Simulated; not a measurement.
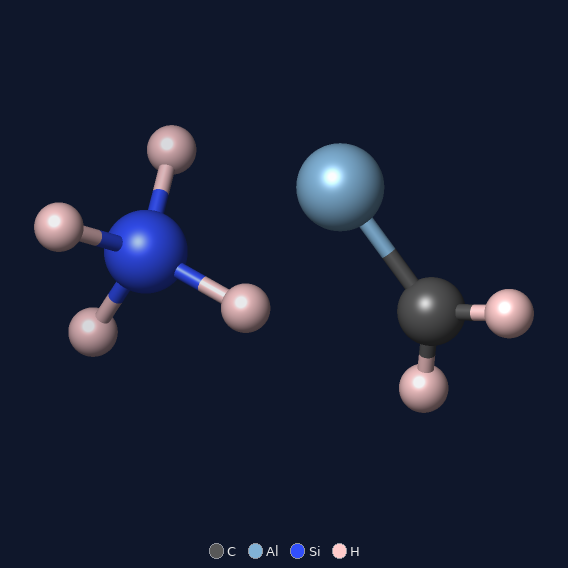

Charge −1, singlet. The geometry was computed by an optimisation with PBE-D4/def2-SVPD. No frequency run is at hand to confirm it as a minimum. Level of theory: RKS PBE-D4/def2-SVPD.

What does the calculation give?

The species is CH₆AlSi⁻.
- dispersion correction: −22.3 kJ/mol

Time and hardware: the run behind this (9 atoms in its input) took 38 s of wall time on 2 threads of Arm Neoverse V1. The host was shared, and the program was a development build.
